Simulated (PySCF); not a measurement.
**C2H7OPSi: NMR shifts and electronic excitations at several levels of theory**

Aim: compute the NMR shifts and electronic excitations of C2H7OPSi (`C=C[Si@@H](O)P`) at several levels, and see how far they spread and what each costs.

Programs: PySCF 2.14.0, with density-fitted response routines of our own. Each step states its level of theory. These are calculated values for one molecule in the gas phase, unless marked as measured. Atoms count from 0, in the outputs and in this text.

## (1) Starting geometry

12 atoms, charge 0, multiplicity 1; geometry from: GFN2-xTB. The atoms were then displaced at random by about 0.01 Å, so the start is not that level's minimum.

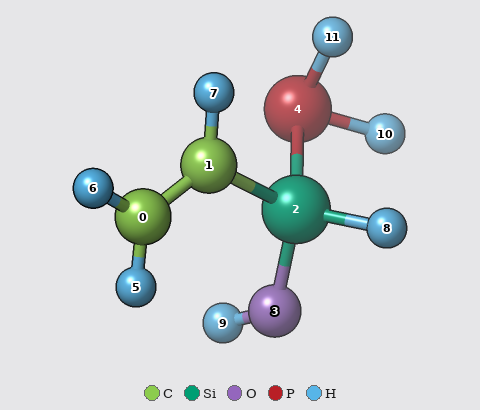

The starting geometry (carbon green, silicon teal, oxygen purple, phosphorus red, hydrogen blue), atoms numbered; sticks join atoms by distance.

## (2) Optimising the geometry at PBE0-D3(BJ)/def2-SVP

The job: settings as JSON, then the geometry in Å.

```
{"job": {"xc": "PBE0", "basis": "def2-SVP", "d3": "d3bj", "grid": 1, "shake": 0.01, "kind": "geom"}, "charge": 0, "multiplicity": 1}
C     -2.170110    -0.287860    -0.259760
C     -1.110110     0.482490    -0.370690
Si     0.540370     0.057270     0.404740
O      0.651790    -1.454190     0.999480
P      2.086270     0.270050    -1.240690
H     -2.189080    -1.174840     0.300430
H     -3.120070    -0.003050    -0.728070
H     -1.146740     1.406650    -0.952080
H      0.811810     0.828490     1.652320
H      0.604540    -2.224310     0.443820
H      3.155300     0.429530    -0.366250
H      1.925700     1.641490    -1.362730
```

Launch:

```sh
> OMP_NUM_THREADS=1 python probes_run.py task.json out
```

This one command runs all jobs of the session in turn.

The program printed:

```text
step   0  E = -785.77174297  max force = 0.030912
step   1  E = -785.77790702  max force = 0.006766
step   2  E = -785.77849564  max force = 0.003493
step   3  E = -785.77864950  max force = 0.001684
step   4  E = -785.77869659  max force = 0.000576
step   5  E = -785.77872981  max force = 0.000410
step   6  E = -785.77877666  max force = 0.001270
step   7  E = -785.77881994  max force = 0.001475
step   8  E = -785.77884415  max force = 0.000902
step   9  E = -785.77885866  max force = 0.000287
optimisation converged
```

It took 77 s on 1 thread of Arm Neoverse N1, shared host; peak memory 0.47 GiB.

The steps of the relaxation:

```csv
step,energy from step 0 (eV),largest force component (eV/Å)
0,0.0000,1.5896
1,-0.1677,0.3479
2,-0.1837,0.1796
3,-0.1879,0.0866
4,-0.1892,0.0296
5,-0.1901,0.0211
6,-0.1914,0.0653
7,-0.1926,0.0758
8,-0.1932,0.0464
9,-0.1936,0.0148
```

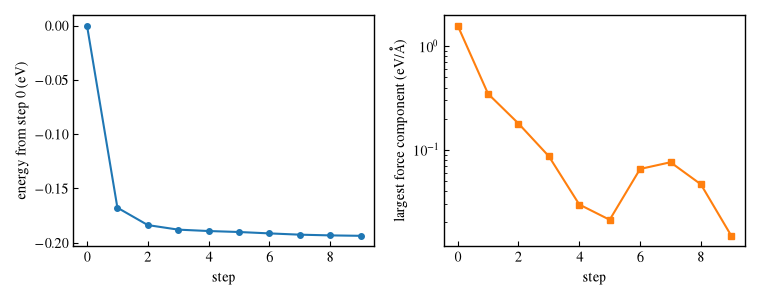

Energy and largest force along the relaxation.

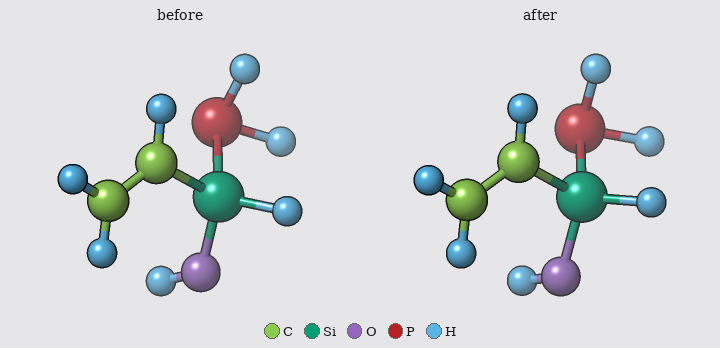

Before and after, at one scale.

Close pairs (by a distance rule), those that changed most:

```csv
bond,before (Å),after (Å),change (Å)
C0–H5,1.049,1.096,+0.047
P4–H11,1.386,1.429,+0.043
Si2–O3,1.628,1.671,+0.042
P4–H10,1.390,1.428,+0.038
C0–C1,1.315,1.338,+0.023
O3–H9,0.951,0.962,+0.011
C1–Si2,1.872,1.867,-0.006
C1–H7,1.092,1.098,+0.006
```

The end geometry stands in the next job.

```csv
at the end point,value
point group (found at 0.08 Å tolerance),C1
"rotational constants (GHz, main isotopes)","4.551, 1.923, 1.538"
dipole moment (D),1.05
```

## (3) NMR shieldings: PBE0/6-31G*

The job: settings as JSON, then the geometry in Å.

```
{"job": {"kind": "nmr", "xc": "PBE0", "basis": "6-31G*", "pop": true}, "charge": 0, "multiplicity": 1}
C     -1.972883    -0.279715    -0.195948
C     -0.937686     0.567254    -0.242244
Si     0.684462     0.160343     0.586653
O      0.627254    -1.372035     1.249337
P      2.290600     0.235311    -1.013545
H     -1.901787    -1.229081     0.347169
H     -2.930902    -0.065613    -0.682897
H     -1.055140     1.511670    -0.790439
H      0.963158     1.074215     1.729064
H      0.657329    -2.098876     0.619546
H      3.343587     0.596062    -0.118888
H      1.987514     1.587846    -1.362439
```

Method: GIAO PBE0/6-31G* NMR shielding, non-relativistic, gas phase.

The program printed:

```text
coarse grid: 10848 points
cycle   1  E = -785.9882271390  dE =  3.141e-01  |g| = 7.103e-01  |ddm| = 3.083e+00
cycle   2  E = -785.8585958787  dE =  1.296e-01  |g| = 1.078e+00  |ddm| = 1.632e+00
cycle   3  E = -786.0901726907  dE = -2.316e-01  |g| = 1.015e-01  |ddm| = 1.108e+00
cycle   4  E = -786.0924433476  dE = -2.271e-03  |g| = 3.736e-02  |ddm| = 1.384e-01
cycle   5  E = -786.0927678299  dE = -3.245e-04  |g| = 1.521e-02  |ddm| = 4.444e-02
cycle   6  E = -786.0928257330  dE = -5.790e-05  |g| = 3.807e-03  |ddm| = 1.555e-02
cycle   7  E = -786.0928298481  dE = -4.115e-06  |g| = 5.250e-04  |ddm| = 4.338e-03
final grid: 95080 points
cycle   8  E = -786.0329346068  dE = -1.275e-05  |g| = 6.347e-03  |ddm| = 2.090e-02
cycle   9  E = -786.0329305341  dE =  4.073e-06  |g| = 7.686e-03  |ddm| = 1.503e-02
cycle  10  E = -786.0329459825  dE = -1.545e-05  |g| = 8.185e-04  |ddm| = 7.976e-03
cycle  11  E = -786.0329461239  dE = -1.414e-07  |g| = 9.682e-05  |ddm| = 8.008e-04
cycle  12  E = -786.0329461258  dE = -1.900e-09  |g| = 3.102e-05  |ddm| = 1.315e-04
cycle  13  E = -786.0329461260  dE = -1.928e-10  |g| = 1.752e-05  |ddm| = 4.927e-05
converged SCF energy = -786.0329461260

GIAO shielding tensors (ppm)
atom      isotropic    diamagn.    paramagn.     s11        s22        s33       span
  0 C       62.044     256.223    -194.180    -52.977     59.499    179.609    232.587
  1 C       64.259     257.383    -193.123    -40.893     61.389    172.282    213.175
  2 Si     399.960     881.264    -481.304    351.726    384.101    464.055    112.329
  3 O      308.820     391.051     -82.230    278.791    303.846    343.825     65.034
  4 P      601.465     967.574    -366.110    553.186    604.913    646.295     93.109
  5 H       25.772      31.576      -5.804     22.113     24.580     30.623      8.510
  6 H       25.676      28.930      -3.254     22.645     25.375     29.007      6.362
  7 H       25.896      30.309      -4.413     23.844     25.430     28.414      4.571
  8 H       25.919      29.499      -3.580     22.734     24.330     30.693      7.959
  9 H       31.489      29.793       1.696     24.603     27.095     42.768     18.165
 10 H       29.972      29.380       0.592     25.317     27.107     37.492     12.175
 11 H       30.495      30.512      -0.016     25.491     28.168     37.826     12.335
```

Wall time 14 s (1 thread of Arm Neoverse N1, shared host); peak memory 0.52 GiB.

The references, computed at this level on geometries of the same kind, shield at (ppm): ¹H TMS 31.96, ¹³C TMS 194.1, ²⁹Si TMS 418.1, ¹⁷O H2O 324.2, ³¹P H3PO4 376.2. Their shielding less the atom's gives the shift. The references are single molecules in the gas phase, so shifts against H2O, NH3, PH3, H3PO4 or CFCl3 are not on the usual liquid scales and can be off by tens of ppm. Atoms listed in one row are averaged.

```csv
atoms,environment,σ (ppm),δ (ppm)
C0,terminal =CH2 carbon,62.0,132.1
C1,alkene CH,64.3,129.9
H6,hydrogen on a terminal =CH2 carbon,25.68,6.29
H5,hydrogen on a terminal =CH2 carbon,25.77,6.19
H7,hydrogen on an alkene CH,25.90,6.07
H8,"hydrogen on a silicon bonded to C, O, P",25.92,6.04
"H10, H11",hydrogen on a phosphorus bonded to Si,30.23,1.73
H9,hydrogen on an oxygen bonded to Si,31.49,0.47
Si2,"silicon bonded to C, O, P, H",400.0,18.1
O3,"oxygen bonded to Si, H",308.8,15.4
P4,"phosphorus bonded to Si, 2 H",601.5,-225.2
```

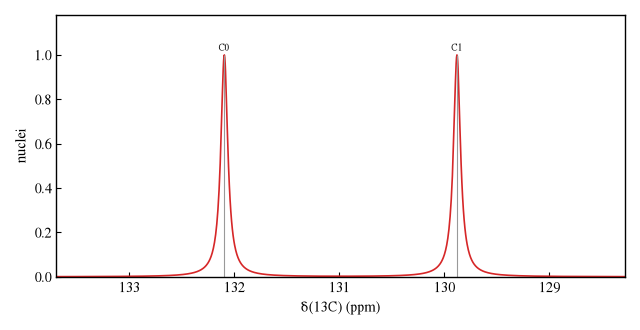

¹³C lines at the computed shifts, without couplings. Lines are broadened to a width of 0.08 ppm (Lorentzian).

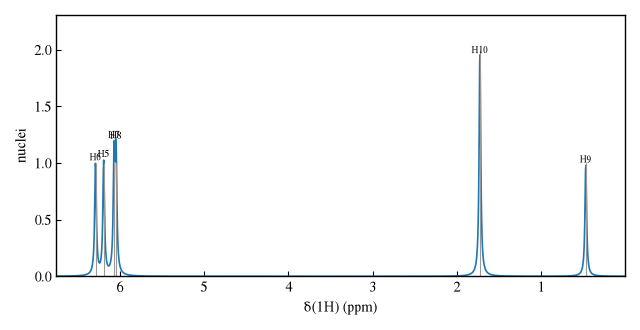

¹H lines at the computed shifts, without couplings. Lines are broadened to a width of 0.02 ppm (Lorentzian).

Charges from the same density, by scheme (e):

```csv
atoms,Mulliken,IAO,Hirshfeld,ESP fit
C0,-0.36,-0.26,-0.07,-0.27
C1,-0.33,-0.45,-0.14,-0.30
Si2,0.69,0.96,0.33,0.59
O3,-0.74,-0.77,-0.30,-0.62
P4,-0.26,-0.15,-0.06,-0.40
```

IAO charges:

```csv
atom,value (e)
C0,-0.26
C1,-0.45
Si2,0.96
O3,-0.77
P4,-0.15
H5,0.14
H6,0.15
H7,0.15
H8,-0.13
H9,0.36
H10,0.00
H11,0.00
```

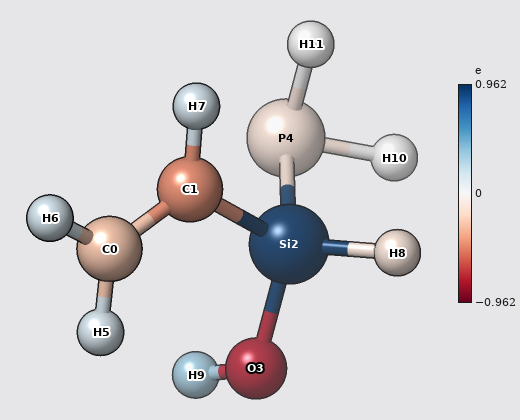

IAO charges, as colours on the atoms.

Mayer bond orders: C0–C1 1.94, C1–Si2 0.95, Si2–O3 1.02, Si2–P4 0.90.

## (4) NMR shieldings: PBE0/6-311+G(2d,p)

Same as in step 3 but for these lines:

```diff
@@ -1,2 +1,2 @@
-{"job": {"kind": "nmr", "xc": "PBE0", "basis": "6-31G*", "pop": true}, "charge": 0, "multiplicity": 1}
+{"job": {"kind": "nmr", "xc": "PBE0", "basis": "6-311+G(2d,p)", "pop": true}, "charge": 0, "multiplicity": 1}
 C     -1.972883    -0.279715    -0.195948
```

Method: GIAO PBE0/6-311+G(2d,p) NMR shielding, non-relativistic, gas phase.

The program printed:

```text
coarse grid: 10848 points
cycle   1  E = -786.0453037263  dE =  2.792e-01  |g| = 7.535e-01  |ddm| = 2.782e+00
cycle   2  E = -785.8758039682  dE =  1.695e-01  |g| = 1.200e+00  |ddm| = 1.732e+00
cycle   3  E = -786.1475182290  dE = -2.717e-01  |g| = 1.159e-01  |ddm| = 1.338e+00
cycle   4  E = -786.1499420199  dE = -2.424e-03  |g| = 5.005e-02  |ddm| = 1.300e-01
cycle   5  E = -786.1505240029  dE = -5.820e-04  |g| = 1.478e-02  |ddm| = 4.826e-02
cycle   6  E = -786.1505700319  dE = -4.603e-05  |g| = 6.091e-03  |ddm| = 1.577e-02
cycle   7  E = -786.1505793098  dE = -9.278e-06  |g| = 1.046e-03  |ddm| = 5.147e-03
final grid: 95080 points
cycle   8  E = -786.1562590578  dE = -3.685e-05  |g| = 7.722e-03  |ddm| = 4.579e-02
cycle   9  E = -786.1562506245  dE =  8.433e-06  |g| = 9.775e-03  |ddm| = 1.398e-02
cycle  10  E = -786.1562718825  dE = -2.126e-05  |g| = 1.227e-03  |ddm| = 8.199e-03
cycle  11  E = -786.1562721410  dE = -2.585e-07  |g| = 2.620e-04  |ddm| = 1.075e-03
cycle  12  E = -786.1562721576  dE = -1.664e-08  |g| = 5.557e-05  |ddm| = 2.951e-04
cycle  13  E = -786.1562721583  dE = -6.639e-10  |g| = 1.091e-05  |ddm| = 6.702e-05
converged SCF energy = -786.1562721583

GIAO shielding tensors (ppm)
atom      isotropic    diamagn.    paramagn.     s11        s22        s33       span
  0 C       45.061     256.432    -211.371    -81.634     42.982    173.834    255.468
  1 C       42.494     256.358    -213.864    -76.737     39.040    165.181    241.918
  2 Si     345.692     877.404    -531.712    293.201    332.886    410.989    117.787
  3 O      298.237     390.843     -92.605    263.191    297.728    333.793     70.602
  4 P      571.290     967.380    -396.090    519.862    584.463    609.544     89.682
  5 H       25.124      32.660      -7.536     21.318     24.092     29.963      8.645
  6 H       25.015      29.694      -4.679     21.954     24.693     28.398      6.444
  7 H       25.099      31.333      -6.234     21.927     25.206     28.163      6.236
  8 H       25.446      28.684      -3.238     22.441     24.103     29.795      7.354
  9 H       31.317      32.787      -1.470     24.527     26.820     42.605     18.078
 10 H       29.416      28.750       0.667     24.894     26.561     36.794     11.900
 11 H       29.856      29.257       0.600     24.980     27.478     37.111     12.131
```

Wall time 35 s (1 thread of Arm Neoverse N1, shared host); peak memory 0.97 GiB.

This run: δ C1 143.9, C0 141.4, Si2 -1.3, O3 28.3, H6 6.50, H7 6.41 ppm.

## (5) Shielding tensors: PBE0/def2-SVP

Same as in step 4 but for these lines:

```diff
@@ -1,2 +1,2 @@
-{"job": {"kind": "nmr", "xc": "PBE0", "basis": "6-311+G(2d,p)", "pop": true}, "charge": 0, "multiplicity": 1}
+{"job": {"kind": "nmr", "xc": "PBE0", "basis": "def2-SVP", "pop": true}, "charge": 0, "multiplicity": 1}
 C     -1.972883    -0.279715    -0.195948
```

With the program's defaults for keys left out, this is: GIAO PBE0/def2-SVP NMR shielding, non-relativistic, gas phase.

The program printed:

```text
coarse grid: 10848 points
cycle   1  E = -785.5701109687  dE =  2.664e-01  |g| = 7.001e-01  |ddm| = 3.338e+00
cycle   2  E = -785.4378437506  dE =  1.323e-01  |g| = 1.076e+00  |ddm| = 1.639e+00
cycle   3  E = -785.6671150959  dE = -2.293e-01  |g| = 9.411e-02  |ddm| = 1.127e+00
cycle   4  E = -785.6689665013  dE = -1.851e-03  |g| = 3.968e-02  |ddm| = 1.384e-01
cycle   5  E = -785.6693418293  dE = -3.753e-04  |g| = 1.510e-02  |ddm| = 4.637e-02
cycle   6  E = -785.6693989000  dE = -5.707e-05  |g| = 3.731e-03  |ddm| = 1.623e-02
cycle   7  E = -785.6694028618  dE = -3.962e-06  |g| = 5.689e-04  |ddm| = 4.494e-03
final grid: 95080 points
cycle   8  E = -785.7689963339  dE = -1.523e-05  |g| = 6.497e-03  |ddm| = 2.578e-02
cycle   9  E = -785.7689903496  dE =  5.984e-06  |g| = 8.404e-03  |ddm| = 1.530e-02
cycle  10  E = -785.7690072093  dE = -1.686e-05  |g| = 8.812e-04  |ddm| = 8.378e-03
cycle  11  E = -785.7690073817  dE = -1.724e-07  |g| = 9.887e-05  |ddm| = 9.756e-04
cycle  12  E = -785.7690073834  dE = -1.752e-09  |g| = 5.056e-05  |ddm| = 1.435e-04
cycle  13  E = -785.7690073840  dE = -6.016e-10  |g| = 2.073e-05  |ddm| = 6.593e-05
converged SCF energy = -785.7690073840

GIAO shielding tensors (ppm)
atom      isotropic    diamagn.    paramagn.     s11        s22        s33       span
  0 C       57.885     252.726    -194.841    -61.725     53.426    181.953    243.678
  1 C       58.057     258.320    -200.262    -52.930     51.685    175.418    228.348
  2 Si     412.000     882.210    -470.210    365.007    402.527    468.466    103.459
  3 O      316.163     385.915     -69.752    284.849    314.966    348.673     63.824
  4 P      628.308     965.770    -337.462    576.196    637.716    671.010     94.814
  5 H       25.223      32.370      -7.147     21.257     24.170     30.242      8.985
  6 H       25.087      29.206      -4.120     21.837     24.842     28.581      6.744
  7 H       25.269      31.895      -6.627     22.459     25.003     28.343      5.884
  8 H       25.573      29.729      -4.156     22.350     23.969     30.400      8.050
  9 H       30.931      32.335      -1.404     23.800     26.197     42.797     18.997
 10 H       29.581      28.818       0.764     24.969     26.588     37.187     12.218
 11 H       30.025      30.011       0.014     25.102     27.628     37.345     12.243
```

Wall time 16 s (1 thread of Arm Neoverse N1, shared host); peak memory 0.6 GiB.

This run: δ C0 135.8, C1 135.7, Si2 -4.8, O3 26.9, H6 6.26, H5 6.12 ppm.

## (6) NMR shieldings: PBE0/def2-TZVP

Same as in step 5 but for these lines:

```diff
@@ -1,2 +1,2 @@
-{"job": {"kind": "nmr", "xc": "PBE0", "basis": "def2-SVP", "pop": true}, "charge": 0, "multiplicity": 1}
+{"job": {"kind": "nmr", "xc": "PBE0", "basis": "def2-TZVP", "pop": true}, "charge": 0, "multiplicity": 1}
 C     -1.972883    -0.279715    -0.195948
```

With the program's defaults for keys left out, this is: GIAO PBE0/def2-TZVP NMR shielding, non-relativistic, gas phase.

The program printed:

```text
coarse grid: 10848 points
cycle   1  E = -786.0722898583  dE =  2.849e-01  |g| = 7.510e-01  |ddm| = 2.536e+00
cycle   2  E = -785.9089400765  dE =  1.633e-01  |g| = 1.193e+00  |ddm| = 1.449e+00
cycle   3  E = -786.1756182010  dE = -2.667e-01  |g| = 1.103e-01  |ddm| = 1.082e+00
cycle   4  E = -786.1778949678  dE = -2.277e-03  |g| = 4.801e-02  |ddm| = 1.113e-01
cycle   5  E = -786.1784243584  dE = -5.294e-04  |g| = 1.506e-02  |ddm| = 3.797e-02
cycle   6  E = -786.1784750192  dE = -5.066e-05  |g| = 5.387e-03  |ddm| = 1.216e-02
cycle   7  E = -786.1784822894  dE = -7.270e-06  |g| = 1.063e-03  |ddm| = 4.054e-03
final grid: 95080 points
cycle   8  E = -786.1730162456  dE = -3.500e-05  |g| = 7.565e-03  |ddm| = 3.824e-02
cycle   9  E = -786.1730089460  dE =  7.300e-06  |g| = 9.312e-03  |ddm| = 1.162e-02
cycle  10  E = -786.1730286795  dE = -1.973e-05  |g| = 1.179e-03  |ddm| = 6.715e-03
cycle  11  E = -786.1730289092  dE = -2.298e-07  |g| = 2.721e-04  |ddm| = 9.139e-04
cycle  12  E = -786.1730289266  dE = -1.736e-08  |g| = 5.329e-05  |ddm| = 2.455e-04
cycle  13  E = -786.1730289272  dE = -5.759e-10  |g| = 1.681e-05  |ddm| = 5.197e-05
converged SCF energy = -786.1730289272

GIAO shielding tensors (ppm)
atom      isotropic    diamagn.    paramagn.     s11        s22        s33       span
  0 C       43.742     254.978    -211.236    -84.523     42.113    173.637    258.160
  1 C       41.216     254.180    -212.964    -79.025     37.642    165.031    244.056
  2 Si     334.828     876.169    -541.341    281.684    321.882    400.918    119.234
  3 O      297.458     385.064     -87.606    264.998    298.156    329.219     64.221
  4 P      562.103     966.998    -404.894    509.068    571.926    605.316     96.249
  5 H       25.120      31.965      -6.845     21.173     24.224     29.964      8.791
  6 H       25.011      29.448      -4.437     21.860     24.769     28.403      6.543
  7 H       25.024      31.189      -6.165     21.776     25.171     28.125      6.349
  8 H       25.374      29.360      -3.986     22.374     24.094     29.653      7.278
  9 H       31.135      30.923       0.212     24.472     26.527     42.406     17.933
 10 H       29.441      28.636       0.806     25.021     26.645     36.659     11.638
 11 H       29.845      29.586       0.259     25.095     27.541     36.899     11.805
```

Wall time 41 s (1 thread of Arm Neoverse N1, shared host); peak memory 0.95 GiB.

In short: δ C1 145.4, C0 142.9, Si2 -3.3, O3 35.1, H6 6.47, H7 6.46 ppm.

## (7) NMR shieldings: PBE0/cc-pVDZ

Same as in step 6 but for these lines:

```diff
@@ -1,2 +1,2 @@
-{"job": {"kind": "nmr", "xc": "PBE0", "basis": "def2-TZVP", "pop": true}, "charge": 0, "multiplicity": 1}
+{"job": {"kind": "nmr", "xc": "PBE0", "basis": "cc-pVDZ", "pop": true}, "charge": 0, "multiplicity": 1}
 C     -1.972883    -0.279715    -0.195948
```

With the program's defaults for keys left out, this is: GIAO PBE0/cc-pVDZ NMR shielding, non-relativistic, gas phase.

The program printed:

```text
coarse grid: 10848 points
cycle   1  E = -785.9712429075  dE =  3.433e-01  |g| = 7.080e-01  |ddm| = 6.148e+00
cycle   2  E = -785.8318586041  dE =  1.394e-01  |g| = 1.097e+00  |ddm| = 2.403e+00
cycle   3  E = -786.0701609628  dE = -2.383e-01  |g| = 9.851e-02  |ddm| = 1.451e+00
cycle   4  E = -786.0722331077  dE = -2.072e-03  |g| = 4.066e-02  |ddm| = 2.326e-01
cycle   5  E = -786.0726273391  dE = -3.942e-04  |g| = 1.570e-02  |ddm| = 7.843e-02
cycle   6  E = -786.0726891167  dE = -6.178e-05  |g| = 3.838e-03  |ddm| = 2.760e-02
cycle   7  E = -786.0726933403  dE = -4.224e-06  |g| = 6.071e-04  |ddm| = 7.288e-03
final grid: 95080 points
cycle   8  E = -786.0851262749  dE = -1.363e-05  |g| = 6.424e-03  |ddm| = 4.752e-02
cycle   9  E = -786.0851212679  dE =  5.007e-06  |g| = 7.946e-03  |ddm| = 2.587e-02
cycle  10  E = -786.0851376615  dE = -1.639e-05  |g| = 8.455e-04  |ddm| = 1.377e-02
cycle  11  E = -786.0851378087  dE = -1.471e-07  |g| = 1.024e-04  |ddm| = 1.358e-03
cycle  12  E = -786.0851378107  dE = -2.049e-09  |g| = 4.404e-05  |ddm| = 2.098e-04
cycle  13  E = -786.0851378112  dE = -4.306e-10  |g| = 2.140e-05  |ddm| = 9.587e-05
converged SCF energy = -786.0851378112

GIAO shielding tensors (ppm)
atom      isotropic    diamagn.    paramagn.     s11        s22        s33       span
  0 C       60.748     254.233    -193.485    -58.568     58.223    182.589    241.157
  1 C       59.764     254.489    -194.724    -50.880     55.729    174.444    225.324
  2 Si     420.916     884.725    -463.809    374.365    408.514    479.870    105.505
  3 O      318.325     384.742     -66.417    282.492    315.255    357.227     74.736
  4 P      625.433     968.065    -342.633    574.565    634.475    667.259     92.694
  5 H       25.014      32.469      -7.455     21.033     23.863     30.146      9.112
  6 H       24.963      28.971      -4.008     21.635     24.764     28.489      6.854
  7 H       25.116      31.573      -6.457     22.098     24.996     28.254      6.156
  8 H       25.535      30.043      -4.508     22.266     23.833     30.505      8.239
  9 H       31.123      32.661      -1.538     24.029     26.506     42.835     18.807
 10 H       29.628      28.777       0.851     24.995     26.679     37.210     12.215
 11 H       30.101      30.121      -0.020     25.134     27.788     37.382     12.248
```

Run time: 18 s. Hardware: 1 thread of Arm Neoverse N1, shared host; peak memory 0.67 GiB.

In short: δ C1 137.0, C0 136.0, Si2 -2.3, O3 25.0, H6 6.33, H5 6.28 ppm.

(Continued in part 2 of 2.)
